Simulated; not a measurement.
# Calculations on C₄H₈Sn

Part 1: Relaxation

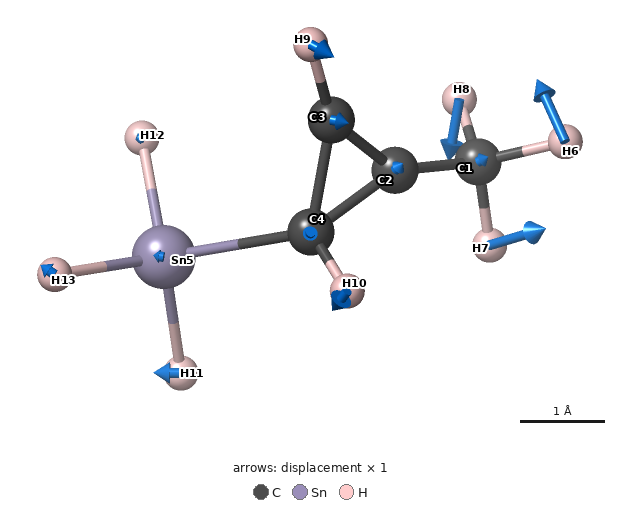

This is a relaxation of C4H8Sn. The starting structure is drawn; blue arrows show the displacements, at their true length. The two geometries are superimposed by the best rigid fit.

The picture is a ball-and-stick view, seen from a free direction.

The run was meant to prepare an end point of a later path (torsion) calculation, from a guessed geometry; whether the relaxed structure still is that end point isn't judged here.

Computed with RKS r2SCAN-D4/def2-SVP. (no spin polarisation; force threshold 0.015 eV/Å; at most 40 steps)

### Atoms of which element are displaced furthest, and by how much?

Hydrogen: up to 0.95 Å, against 0.23 Å for carbon.

### What did the optimiser do to the structure, and how much energy did it gain?

The atom that moves furthest after the best rigid fit is H7 (0.95 Å). Largest moves by element: H 0.95 Å, C 0.23 Å, Sn 0.13 Å. Some distances before and after: C3–C4 1.389 → 1.512 Å, C2–C3 1.420 → 1.301 Å, C1–H6 1.165 → 1.100 Å, C3–H9 1.149 → 1.088 Å. Among the angles between lasting bonds that change: Sn5–C4–H10 126.4° → 112.9°, C2–C4–Sn5 109.5° → 121.6°, C1–C2–C4 152.5° → 142.5°. Among other motions, torsion angles change about C1–C2 by about 60°. After 20 accepted moves (25 points after the start) the energy has fallen by 31.0 kcal/mol. Largest force component: 5.1 eV/Å at the start, 0.004 eV/Å at the end. The line search rejected the trial steps at points 7, 10, 14, 20, 23 of the run, counted from 0. The forces were under the threshold at step 21 (counted from 0), but the run went on from there.

Part 2: Relaxation

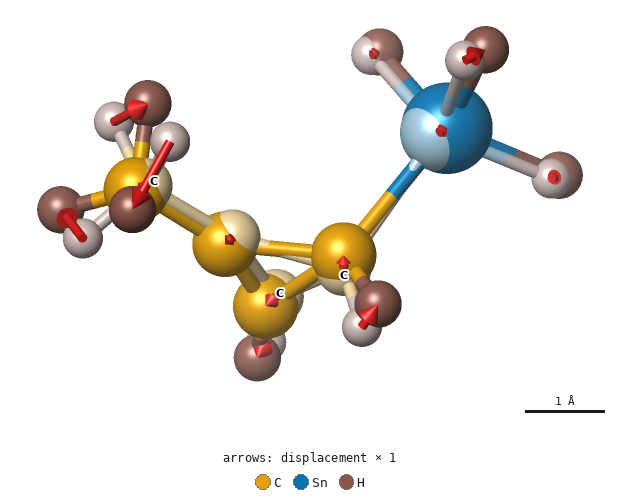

This is a relaxation of C4H8Sn. The starting structure is drawn faded, the final one solid; red arrows show the displacements, at their true length. The two geometries are superimposed by the best rigid fit.

Style: ball-and-stick. Shown at a tilt.

The run was meant to prepare an end point of a later path (torsion) calculation, from a guessed geometry; whether the relaxed structure still is that end point isn't judged here.

Level of theory: RKS r2SCAN-D4/def2-SVP. (no spin polarisation; force threshold 0.015 eV/Å; at most 40 steps)

Question: Atoms of which element are displaced furthest, and by how much?

Answer: Hydrogen: up to 0.99 Å, against 0.22 Å for carbon.

Question: What happened in the run?

Answer: After 18 accepted moves (23 points after the start) the energy has fallen by 31.1 kcal/mol. The largest force component goes from 5.4 to 0.0071 eV/Å. The line search rejected the trial steps at points 6, 9, 13, 17, 19 of the run, counted from 0. An H atom moves most after the best rigid fit: 0.99 Å. Largest moves by element: H 0.99 Å, C 0.22 Å, Sn 0.15 Å. Among the contacts that change: C–C 1.389 → 1.512 Å, C–C 1.420 → 1.301 Å, C–H 1.165 → 1.103 Å, C–H 1.149 → 1.088 Å. Bond angles that change, for instance: Sn–C–H 126.4° → 112.9°, C–C–Sn 109.5° → 121.6°, C–C–C 152.5° → 142.5°. Among other motions, torsion angles change about C–C by about 60°.

Part 3: Path

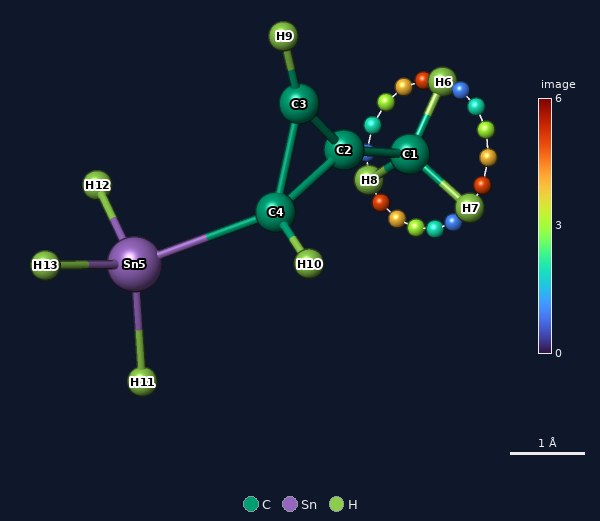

A search for the minimum-energy path of C₄H₈Sn by the nudged elastic band. Images are numbered from 0 (start) to 6 (end). The start is drawn whole; smaller spheres mark the moving atoms (H) in the later images, joined by lines and coloured by the number of the image. Style: ball-and-stick. Shown from a free direction.

All numbers below come from RKS r2SCAN-D4/def2-SVP. Run with 5 movable images; climbing image; force threshold 0.03 eV/Å; iteration limit 60; starting path by image-dependent pair potential.

Describe the path and its energy.

Answer. The motion is a rotation about the C1–C2 bond by about 120°. No bond forms or breaks between the ends. The two ends have the same energy, and the highest point, image 3, lies 0.066 eV above the start. The band converged in 6 iterations. The largest component of the band force went from 0.57 to 0.012 eV/Å. The climbing image converged on the top of the path. Its vibrational analysis gives one imaginary mode (160i cm⁻¹), as a transition state must have.

Cost: 3.1 min on 2 threads of Arm Neoverse V1, with other jobs on the host, peak memory 0.19 GiB.
